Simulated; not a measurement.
Geometry relaxation, with input and output: La₄EuGa₂₀ (part 1 of 2)

The run: geometry relaxation of La₄EuGa₂₀ (25 atoms in the cell). Method and program: DFT PBE, scalar-relativistic, plane waves, PAW.

The run did not end well. It belongs to a series of runs on one base structure; here: 1 Eu, 4 La on the 5 sites of Eu, cell and atoms relaxed. Figures and captions count atoms from 1; the log counts them from 0 in places.

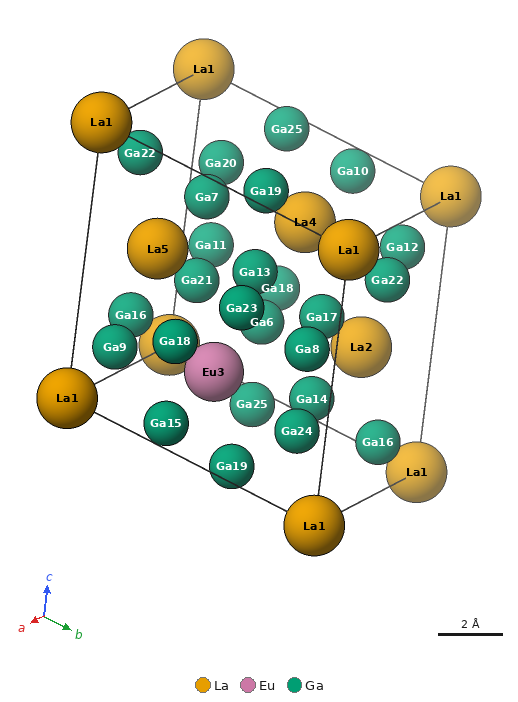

Figure 1. The starting structure (spheres-only view of the cell of the calculation, seen slightly off an axis; atoms are numbered from 1 in the order of the input). An atom can appear more than once, as a periodic image.

**Input**
```yaml
crystal:
  lattice:
    - [2.2685168836, 6.8055506509, -5.1033735313]
    - [-6.8055506509, 2.2685168836, 5.1033735313]
    - [6.8055506509, -2.2685168836, 5.1033735313]
  atoms:
    - { symbol: La, position: [0.9998141514, -0.0012071376, -0.0001440221] }
    - { symbol: La, position: [0.2026260768, 0.8031591579, 0.4024883337] }
    - { symbol: Eu, position: [0.5988968087, 0.3988831171, 0.2028552408], spin: 6.0 }
    - { symbol: La, position: [0.4013552048, 0.6025485132, 0.8008897324] }
    - { symbol: La, position: [0.7988989044, 0.198983165, 0.5960819044] }
    - { symbol: Ga, position: [0.2970809655, 0.4468311471, 0.3473338333] }
    - { symbol: Ga, position: [0.4959572991, 0.2515370758, 0.7502110115] }
    - { symbol: Ga, position: [0.8990463515, 0.8512357048, 0.5521458961] }
    - { symbol: Ga, position: [0.6984113542, 0.0466052172, 0.1497640376] }
    - { symbol: Ga, position: [0.1005418139, 0.649825077, 0.9504828242] }
    - { symbol: Ga, position: [0.097435952, 0.1457458604, 0.4490724846] }
    - { symbol: Ga, position: [0.3018612882, 0.948694815, 0.8506902971] }
    - { symbol: Ga, position: [0.7003421271, 0.5445451437, 0.6525707701] }
    - { symbol: Ga, position: [0.4972146829, 0.7464576539, 0.2460829248] }
    - { symbol: Ga, position: [0.8950894738, 0.349370311, 0.050143758] }
    - { symbol: Ga, position: [0.4023248472, 0.9844119538, 0.1796866855] }
    - { symbol: Ga, position: [0.5972135837, 0.7824265363, 0.5793262179] }
    - { symbol: Ga, position: [-0.0006961665, 0.3824131447, 0.3826619455] }
    - { symbol: Ga, position: [0.7959668292, 0.5830267596, 0.9828205461] }
    - { symbol: Ga, position: [0.1986972079, 0.1820558705, 0.7838898481] }
    - { symbol: Ga, position: [0.3987273729, 0.2176606148, 0.4118348443] }
    - { symbol: Ga, position: [0.5974729275, 0.0144713495, 0.8203134722] }
    - { symbol: Ga, position: [-0.0041211193, 0.6182593603, 0.6132812185] }
    - { symbol: Ga, position: [0.7978014817, 0.8149905254, 0.2188174958] }
    - { symbol: Ga, position: [0.2006947397, 0.415579335, 0.015056261] }
basis:
  ecutwfc: 420
kpoints:
  mp_grid: { grid: [4, 4, 4] }
hamiltonian:
  xc: pbe
scf:
  occupations: { method: gaussian, width: 0.05 }
  lower_state_search: "off"
output:
  forces: true
  stress: true
  eigenvalues: true
  populations: true
  hubbard: { sites: [{ species: Eu, l: f }] }
  write_density: true
  write_potential: true
  elf: true
  volumetric_format: npy
magnetization:
  spin_polarized: true
relax:
  adjacent_minimum: "off"
  f_tol: 0.03
  max_steps: 45
  cell: { stress_tol: 0.2 }
checkpoint:
  read: start.run
  write: ck
  compress: false
  write_wavefunctions: false
  write_every: 100000
```

Machine: 8 threads of Arm Neoverse V1, 24 GiB of memory available, shared host.

Run as:
```bash
dft run input.yaml --threads 8 --pin off --max-ram 14336MiB --backend cpu --events-out ev --progress --plain --runs-dir out
```

**What the program printed**
```
La: projections on atomic orbitals take those of the free atom [Kr 4d10] 4f0 5s2 5p6 5d1 6s2, of charge +0.00 (hamiltonian.pseudopotentials.projection_atoms); the dataset's partial waves leave at most 1.9e-5 of an orbital's norm unspanned inside its sphere
Eu: projections on atomic orbitals take those of the free atom [Kr 4d10] 4f7 5s2 5p6 5d0 6s2, of charge +0.00 (hamiltonian.pseudopotentials.projection_atoms); the dataset's partial waves leave at most 1.0e-3 of an orbital's norm unspanned inside its sphere
Engine: dft, aarch64-unknown-linux-gnu
Pseudopotentials: kind: paw
Pseudopotential: La, paw, valence charge 11, recommended cutoff 420 eV (normal), La.paw
Pseudopotential: Eu, paw, valence charge 17, recommended cutoff 420 eV (normal), Eu.paw
Pseudopotential: Ga, paw, valence charge 13, recommended cutoff 420 eV (normal), Ga.paw
Functional definition: PBE
  parameter kappa = 0.804
  parameter beta = 0.06672455060314922
  exchange = pbe_x(kappa = kappa, mu = beta*pi^2/3)
  correlation = pbe_c(beta = beta)
Crystal: 25 atoms, lattice volume = 525.256 Å³
Basis set: ecut = 420 eV, 10221 PW (Γ), exchange–correlation on 120×120×120 points (8 copies of the dense FFT grid, shifted against one another)
Bands: 197, of which v1, the nominal top of the filled ones, is band 161 counted from 1 (160 counted from 0)
Symmetry: 1 space group operations
Space group: P1 (ITA 1), of the structure as read, at distance tolerance 8.1e-5 Å
Magnetic group: BNS 1.1 (UNI 1), of the structure as read, at distance tolerance 8.1e-5 Å
k-points: 36 of 64 (time reversal used)
Non-local potential: La, projectors of the file, l = 0: 3, l = 1: 2, l = 2: 2, l = 3: 3
Non-local potential: Eu, projectors of the file, l = 0: 3, l = 1: 2, l = 2: 2, l = 3: 3
Non-local potential: Ga, projectors of the file, l = 0: 2, l = 1: 2, l = 2: 3, l = 3: 1
PAW form: soft (Blöchl's): semilocal exchange-correlation on the pseudo side does not see the compensation charge
PAW one-centre angular grid: La, 590 points (default); XC on 64 Gauss nodes
PAW one-centre angular grid: Eu, 590 points (default); XC on 64 Gauss nodes
PAW one-centre angular grid: Ga, 590 points (default); XC on 64 Gauss nodes
Initial density: read from a saved state, or passed on in memory by an earlier SCF of this step, an earlier step, the calling program or the single point that the run made first
Stability of the state it starts from, as read at its close in the collinear treatment: not read negative (Ritz values of 1 − χ₀K, real part plus size of imaginary part, from 0.76 to 1.1, by its mixing steps under no symmetry); its run was given moments
Starting moments: Σ|m| = 6 μB on 1 of 25 sites; this step starts from the density that it was given
Initial wavefunctions: pseudopotential atomic-orbital guess
Functional: x = pbe(κ = 0.804, μ = 0.2195149727645171), c = pbe(β = 0.06672455060314922)
iter 1 solved again at ethr=1.17e-4 eV; its pass at ethr=3.10e-3 eV (dr2=3.74e-1 eV) is discarded
SCF iter   1: F=—  HF=-109439.250994 eV  |F-HF|=—  |Δ(HF+E_count)|=         —  Δρ=4.79e-3 (↑4.79e-3 ↓2.47e-3)  dr2=3.95e-1  dr2_m=1.93e-2  M=6.922 μB ∫|m|=7.165 μB  β_m=0.30  ethr=1.17e-4  ⟨swp⟩=1.5  Hψ=68727  notcnv=0
preconditioner: auto → Kerker (q_TF=auto, 2.513 Å⁻¹)  [metal: Δε(μ)=0.004 eV  Ē_g=13.775 eV  σ=0.050 eV  W_gap=0.04  n_scr=140 (ndim 8)  ℏωp=28.6 eV  f_vac=0.000  D(μ)=7.32/eV (n_scr^D=42)]
spin=Collinear: Kerker preconditioning applied to the charge; magnetization (m = ρ↑ − ρ↓) channel mixes plain (no charge-response kernel on spin).
SCF iter   2: F=—  HF=-109439.219575 eV  |F-HF|=—  |Δ(HF+E_count)|=   3.14e-2  Δρ=3.60e-3 (↑3.60e-3 ↓1.86e-3)  dr2=2.33e-1  dr2_m=1.09e-2  M=7.013 μB ∫|m|=7.269 μB  β_m=0.29  ethr=1.17e-4  ⟨swp⟩=4.2  Hψ=25748  notcnv=0  defer=4
SCF iter   3: F=—  HF=-109439.198615 eV  |F-HF|=—  |Δ(HF+E_count)|=   2.10e-2  Δρ=2.13e-3 (↑2.13e-3 ↓1.50e-3)  dr2=1.38e-1  dr2_m=2.38e-3  M=6.972 μB ∫|m|=7.213 μB  β_m=0.35  ethr=7.25e-5  ⟨swp⟩=2.0  Hψ=17280  notcnv=0  defer=911
SCF iter   4: F=—  HF=-109439.174214 eV  |F-HF|=—  |Δ(HF+E_count)|=   2.44e-2  Δρ=8.32e-4 (↑8.32e-4 ↓6.48e-4)  dr2=2.94e-2  dr2_m=2.64e-4  M=7.003 μB ∫|m|=7.239 μB  β_m=0.51  ethr=4.31e-5  ⟨swp⟩=2.2  Hψ=16951  notcnv=0  defer=911
SCF iter   5: F=—  HF=-109439.168857 eV  |F-HF|=—  |Δ(HF+E_count)|=   5.36e-3  Δρ=3.27e-4 (↑3.27e-4 ↓1.83e-4)  dr2=2.34e-3  dr2_m=8.12e-5  M=7.027 μB ∫|m|=7.262 μB  β_m=0.51  ethr=9.17e-6  ⟨swp⟩=2.1  Hψ=17692  notcnv=0  defer=911
SCF iter   6: F=—  HF=-109439.168436 eV  |F-HF|=—  |Δ(HF+E_count)|=   4.20e-4  Δρ=1.83e-4 (↑1.83e-4 ↓9.86e-5)  dr2=5.00e-4  dr2_m=2.52e-5  M=7.030 μB ∫|m|=7.264 μB  β_m=0.75  ethr=7.29e-7  ⟨swp⟩=2.3  Hψ=21400  notcnv=0  defer=911
SCF iter   7: F=—  HF=-109439.168412 eV  |F-HF|=—  |Δ(HF+E_count)|=   2.44e-5  Δρ=9.49e-5 (↑9.49e-5 ↓3.97e-5)  dr2=8.00e-5  dr2_m=9.37e-6  M=7.029 μB ∫|m|=7.262 μB  β_m=0.75  ethr=1.56e-7  ⟨swp⟩=2.0  Hψ=24534  notcnv=0  defer=911
SCF iter   8: F=—  HF=-109439.168245 eV  |F-HF|=—  |Δ(HF+E_count)|=   1.67e-4  Δρ=8.99e-5 (↑8.99e-5 ↓1.62e-5)  dr2=5.49e-5  dr2_m=8.95e-6  M=7.029 μB ∫|m|=7.262 μB  β_m=0.87  ethr=2.49e-8  ⟨swp⟩=2.2  Hψ=22370  notcnv=0  defer=929
SCF iter   9: F=—  HF=-109439.168243 eV  |F-HF|=—  |Δ(HF+E_count)|=   2.81e-6  Δρ=9.28e-6 (↑9.28e-6 ↓9.19e-6)  dr2=1.49e-6  dr2_m=1.22e-8  M=7.030 μB ∫|m|=7.263 μB  β_m=0.69  ethr=1.71e-8  ⟨swp⟩=2.5  Hψ=25255  notcnv=0  defer=929
SCF iter  10: F=—  HF=-109439.168241 eV  |F-HF|=—  |Δ(HF+E_count)|=   1.39e-6  Δρ=1.57e-5 (↑1.57e-5 ↓3.20e-6)  dr2=1.18e-6  dr2_m=3.19e-7  M=7.030 μB ∫|m|=7.263 μB  β_m=0.84  ethr=4.64e-10  ⟨swp⟩=2.0  Hψ=24592  notcnv=0  defer=929
SCF iter  11: F=-109439.168241 eV  HF=-109439.168241 eV  |F-HF|=5.97e-9  |Δ(HF+E_count)|=   2.43e-8  Δρ=2.34e-6 (↑2.34e-6 ↓1.54e-6)  dr2=7.47e-8  dr2_m=4.18e-9  M=7.030 μB ∫|m|=7.263 μB  ethr=3.12e-11  ⟨swp⟩=12.0  Hψ=117705  notcnv=0
SCF 1 converged in 11 iterations: F = -109439.168241 eV  dr2 = 7.47e-8
  greatest PAW one-centre occupation: 1.000 electrons in one spin orbital (limit 2), on the Eu atom at site 2 (counted from 0), in its partial waves of l = 0
relax step   1: F+E_penalty+E_count = -109439.16824116 eV  Δ(F+E_penalty+E_count) = +0.000e0 eV  max|allowed force component| = 1.004e0 eV/Å  Δτ_max = 0.0000 Å  P = +0.046 GPa  Ω = 525.256 Å³  (11 SCF iters, dr2 threshold 1.00e-7 eV, accepted)
Crystal: 25 atoms, lattice volume = 522.322 Å³
Basis set: ecut = 420 eV, 10183 PW (Γ), exchange–correlation on 120×120×120 points (8 copies of the dense FFT grid, shifted against one another)
Initial density: handed on by an earlier stage of this run
Initial wavefunctions: those handed on with the density
iter 1 solved again at ethr=1.77e-5 eV; its pass at ethr=3.10e-3 eV (dr2=5.68e-2 eV) is discarded
SCF iter   1: F=—  HF=-109439.282414 eV  |F-HF|=—  |Δ(HF+E_count)|=         —  Δρ=7.14e-3 (↑7.14e-3 ↓5.97e-3)  dr2=5.84e-2  dr2_m=2.00e-1  M=7.014 μB ∫|m|=7.247 μB  β_m=0.30  ethr=1.77e-5  ⟨swp⟩=2.1  Hψ=66915  notcnv=0
preconditioner: auto → Kerker (q_TF=auto, 2.516 Å⁻¹)  [metal: Δε(μ)=0.002 eV  Ē_g=13.675 eV  σ=0.050 eV  W_gap=0.02  n_scr=140 (ndim 8)  ℏωp=28.7 eV  f_vac=0.000  D(μ)=5.65/eV (n_scr^D=18)]
spin=Collinear: Kerker preconditioning applied to the charge; magnetization (m = ρ↑ − ρ↓) channel mixes plain (no charge-response kernel on spin).
SCF iter   2: F=—  HF=-109439.331312 eV  |F-HF|=—  |Δ(HF+E_count)|=   4.89e-2  Δρ=5.14e-3 (↑5.14e-3 ↓4.34e-3)  dr2=3.79e-2  dr2_m=1.04e-1  M=7.015 μB ∫|m|=7.249 μB  β_m=0.65  ethr=1.77e-5  ⟨swp⟩=2.0  Hψ=14760  notcnv=0
SCF iter   3: F=—  HF=-109439.384312 eV  |F-HF|=—  |Δ(HF+E_count)|=   5.30e-2  Δρ=1.99e-3 (↑1.99e-3 ↓2.10e-4)  dr2=2.71e-2  dr2_m=4.72e-3  M=6.986 μB ∫|m|=7.216 μB  β_m=0.46  ethr=1.18e-5  ⟨swp⟩=2.5  Hψ=28128  notcnv=0
SCF iter   4: F=—  HF=-109439.382551 eV  |F-HF|=—  |Δ(HF+E_count)|=   1.76e-3  Δρ=3.85e-4 (↑3.85e-4 ↓2.09e-4)  dr2=3.17e-3  dr2_m=1.61e-4  M=7.014 μB ∫|m|=7.249 μB  β_m=0.66  ethr=8.45e-6  ⟨swp⟩=2.0  Hψ=26478  notcnv=0
SCF iter   5: F=—  HF=-109439.382069 eV  |F-HF|=—  |Δ(HF+E_count)|=   4.82e-4  Δρ=9.40e-5 (↑9.40e-5 ↓8.96e-5)  dr2=7.91e-4  dr2_m=3.36e-6  M=7.010 μB ∫|m|=7.245 μB  β_m=0.81  ethr=9.89e-7  ⟨swp⟩=2.0  Hψ=25517  notcnv=0
SCF iter   6: F=—  HF=-109439.381791 eV  |F-HF|=—  |Δ(HF+E_count)|=   2.78e-4  Δρ=5.06e-5 (↑4.61e-5 ↓5.06e-5)  dr2=1.08e-4  dr2_m=1.04e-6  M=7.010 μB ∫|m|=7.246 μB  β_m=0.74  ethr=2.47e-7  ⟨swp⟩=2.0  Hψ=24075  notcnv=0
SCF iter   7: F=—  HF=-109439.381758 eV  |F-HF|=—  |Δ(HF+E_count)|=   3.30e-5  Δρ=3.70e-5 (↑3.70e-5 ↓2.83e-5)  dr2=2.67e-5  dr2_m=1.67e-6  M=7.010 μB ∫|m|=7.245 μB  β_m=0.69  ethr=3.35e-8  ⟨swp⟩=2.0  Hψ=24227  notcnv=0
SCF iter   8: F=—  HF=-109439.381750 eV  |F-HF|=—  |Δ(HF+E_count)|=   7.91e-6  Δρ=2.19e-5 (↑2.19e-5 ↓6.58e-6)  dr2=4.55e-6  dr2_m=5.48e-7  M=7.010 μB ∫|m|=7.246 μB  β_m=0.84  ethr=8.31e-9  ⟨swp⟩=2.0  Hψ=25262  notcnv=0
SCF iter   9: F=-109439.381750 eV  HF=-109439.381750 eV  |F-HF|=1.66e-7  |Δ(HF+E_count)|=   2.18e-7  Δρ=2.58e-6 (↑2.58e-6 ↓2.15e-6)  dr2=2.43e-7  dr2_m=4.05e-9  M=7.010 μB ∫|m|=7.246 μB  ethr=7.79e-10  ⟨swp⟩=15.7  Hψ=135452  notcnv=0
SCF 2 converged in 9 iterations: F = -109439.381750 eV  dr2 = 2.43e-7
  Residual-converged pass: ⟨swp⟩=1.1  Hψ=14477  notcnv=0  max |occ|·‖R‖ = 7.1e-9 eV (tolerance 1.0e-8 eV)  dr2=2.43e-7  dr2_m=4.05e-9  dr2_onsite=5.84e-8  max |Δocc| = 2.1e-11
relax step   2: F+E_penalty+E_count = -109439.38174974 eV  Δ(F+E_penalty+E_count) = -2.135e-1 eV  max|allowed force component| = 3.592e-1 eV/Å  Δτ_max = 0.0531 Å  P = +0.321 GPa  Ω = 522.322 Å³  energy of the carried Pulay correction = +7.362e-4 eV  (9 SCF iters, dr2 threshold 2.50e-6 eV, accepted)
Crystal: 25 atoms, lattice volume = 524.484 Å³
Basis set: ecut = 420 eV, 10181 PW (Γ), exchange–correlation on 120×120×120 points (8 copies of the dense FFT grid, shifted against one another)
iter 1 solved again at ethr=4.83e-6 eV; its pass at ethr=3.10e-3 eV (dr2=1.55e-2 eV) is discarded
SCF iter   1: F=—  HF=-109439.403788 eV  |F-HF|=—  |Δ(HF+E_count)|=         —  Δρ=2.44e-3 (↑2.44e-3 ↓2.04e-3)  dr2=1.60e-2  dr2_m=2.19e-2  M=6.948 μB ∫|m|=7.230 μB  β_m=0.30  ethr=4.83e-6  ⟨swp⟩=2.2  Hψ=70097  notcnv=0
preconditioner: auto → Kerker (q_TF=auto, 2.514 Å⁻¹)  [metal: Δε(μ)=0.025 eV  Ē_g=13.680 eV  σ=0.050 eV  W_gap=0.27  n_scr=140 (ndim 8)  ℏωp=28.6 eV  f_vac=0.000  D(μ)=5.59/eV (n_scr^D=18)]
spin=Collinear: Kerker preconditioning applied to the charge; magnetization (m = ρ↑ − ρ↓) channel mixes plain (no charge-response kernel on spin).
SCF iter   2: F=—  HF=-109439.408364 eV  |F-HF|=—  |Δ(HF+E_count)|=   4.58e-3  Δρ=1.73e-3 (↑1.73e-3 ↓1.49e-3)  dr2=1.00e-2  dr2_m=1.11e-2  M=6.955 μB ∫|m|=7.239 μB  β_m=0.61  ethr=4.83e-6  ⟨swp⟩=2.0  Hψ=20318  notcnv=0
SCF iter   3: F=—  HF=-109439.419746 eV  |F-HF|=—  |Δ(HF+E_count)|=   1.14e-2  Δρ=4.17e-3 (↑4.17e-3 ↓3.80e-4)  dr2=1.04e-1  dr2_m=2.16e-2  M=6.891 μB ∫|m|=7.164 μB  β_m=0.28  ethr=3.12e-6  ⟨swp⟩=2.5  Hψ=27875  notcnv=0  recentre
SCF iter   4: F=—  HF=-109439.412731 eV  |F-HF|=—  |Δ(HF+E_count)|=   7.01e-3  Δρ=5.00e-4 (↑5.00e-4 ↓4.38e-4)  dr2=2.29e-3  dr2_m=8.02e-4  M=6.952 μB ∫|m|=7.235 μB  β_m=0.50  ethr=3.12e-6  ⟨swp⟩=2.1  Hψ=28461  notcnv=0  defer=7
SCF iter   5: F=—  HF=-109439.412612 eV  |F-HF|=—  |Δ(HF+E_count)|=   1.19e-4  Δρ=8.17e-5 (↑8.17e-5 ↓5.97e-5)  dr2=2.34e-4  dr2_m=7.53e-6  M=6.948 μB ∫|m|=7.230 μB  β_m=0.59  ethr=7.13e-7  ⟨swp⟩=2.0  Hψ=24841  notcnv=0  defer=7
```

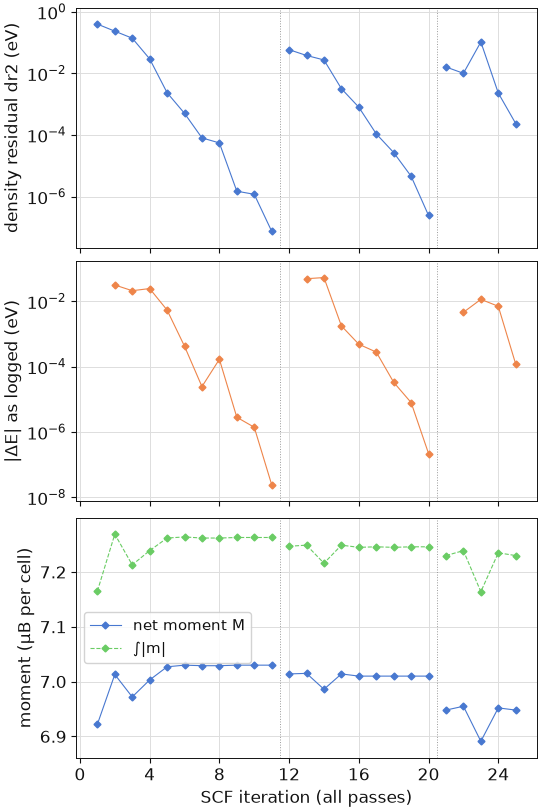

Figure 2. Convergence of the self-consistent field: density residual dr2, size of the energy change and magnetic moment against the SCF iteration. Dotted lines part the SCF passes that the log prints in full. The net moment starts and ends at 6.9 μB per cell.

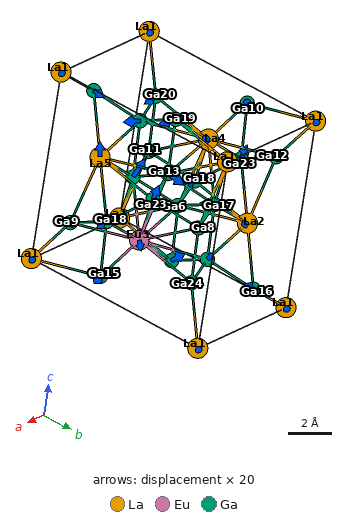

Figure 3. The starting structure with the displacements (without the part carried along by the change of the cell) as blue arrows, magnified 20 times (ball-and-stick view of the cell of the calculation, seen slightly off an axis). The run was cut off at its time limit before the relaxation converged, so the last structure is only a point on the way. The energy falls by 8.5 meV per atom in 1 geometry step. The largest force component goes from 1 to 0.36 eV/Å. The pressure goes from 0.05 to 0.32 GPa. The atom that moves furthest relative to the cell is Ga21 (0.053 Å). By element the largest moves are Ga 0.053 Å, La 0.039 Å, Eu 0.028 Å. The volume changes by −0.6 %, with a 8.804 → 8.788 Å (−0.2 %), b 8.804 → 8.793 Å (−0.1 %), c 8.804 → 8.781 Å (−0.3 %), α 109.1° → 109.0°, γ 109.6° → 109.8°. Distances before and after: Ga13–Ga17 2.720 → 2.632 Å, Ga20–Ga25 2.361 → 2.437 Å, Ga15–Ga25 2.701 → 2.629 Å, La5–Ga22 3.493 → 3.425 Å. (Atoms are counted from 1 in the order of the input.)

```
Step cancelled. What follows is not a result of the run: it is the report of the last solve that finished, which converged after 9 SCF iterations.
Magnetization: 7.0102 μB (164.0051 up, 156.9949 down)
Absolute magnetization: 7.2475 μB (∫|ρ↑−ρ↓|, with the PAW one-centre terms)
Spin contamination: 0.0903 ħ² per cell (⟨S²⟩ above its minimum at these occupations)
Per-site moments (μB) at R_I (Å): [(0.005867550589556765, 1.3983832065338047), (0.005887502159190539, 1.399595047356413), (6.826317372172679, 1.4046299323505758), (0.005743160340267877, 1.4024042582625718), (0.005820745813222022, 1.4011241180531588), (-0.0009804100042239072, 1.0774510239687733), (-0.0009300230245082835, 1.0821032952232896), (-0.0009623534727760862, 1.073738503610407), (-0.0009803018313640096, 1.0784413986688897), (-0.0018782726361384857, 1.0821064613340534), (-0.0018935279644365212, 1.0828855094189387), (-0.0009584679145664892, 1.0766485903827012), (-0.0010223408541618075, 1.0770505030278752), (-0.0009492638006981922, 1.0781838044748169), (-0.0009647705514401057, 1.080873348446215), (-0.0027421125618478843, 1.0121323565009444), (-0.00027598044795330536, 1.014913916981752), (-0.0028044091509251286, 1.013473743194082), (-0.0027540309078426233, 1.0091099766129965), (-0.0027055013763894477, 1.0052697175593992), (-0.0027094256025521953, 1.0121323565009444), (-0.00029585217616730214, 1.014913916981752), (-0.002744354965526349, 1.013473743194082), (-0.0027113837102166315, 1.0091099766129965), (-0.0027239738553955766, 1.0052697175593992)]
Free energy (F): -109439.381750 eV
Harris-Foulkes:  -109439.381750 eV  (|F-HF|=1.66e-7)
Internal energy: -109439.374348 eV  (E = F + TS)
E sigma→0 (E₀):  -109439.378049 eV
Entropy (-TS):   -0.007401 eV (-0.296 meV/atom)
Fermi energy:    11.305158 eV
--- Per-component energies (eV) ---
  E_band       = -566.180598
  E_kinetic    = 3432.269313
  E_local      = -41477.250667  (includes V_loc(G=0)·N_el)
  E_nonlocal   = 9311.430192
  E_hartree    = 19379.672412
  E_xc         = -2127.633699
  E_vxc        = -1966.793685  (∫ρ·V_xc dr)
  E_paw        = -67786.820773  (= ΣΔE_a)
  E_vpaw       = -8625.180567  (= ΣTr[D̂ρ^β])
  E_aug_tail   = -0.002386  (compensation charges beyond the density's cutoff)
  E_ewald      = -30171.038741
  E_smearing   = -0.007401  (= −TS)
  E_closure    = -0.000000  (closes the sum)
  Σ components = -109439.381750   (vs F -109439.381750, Δ=0.00e0)
```

Run time: the PBE cell relaxation behind this (25 atoms in its input) was stopped at its time limit after 12 min of wall time on 8 threads of Arm Neoverse V1. The machine was shared, and the program was a development build.
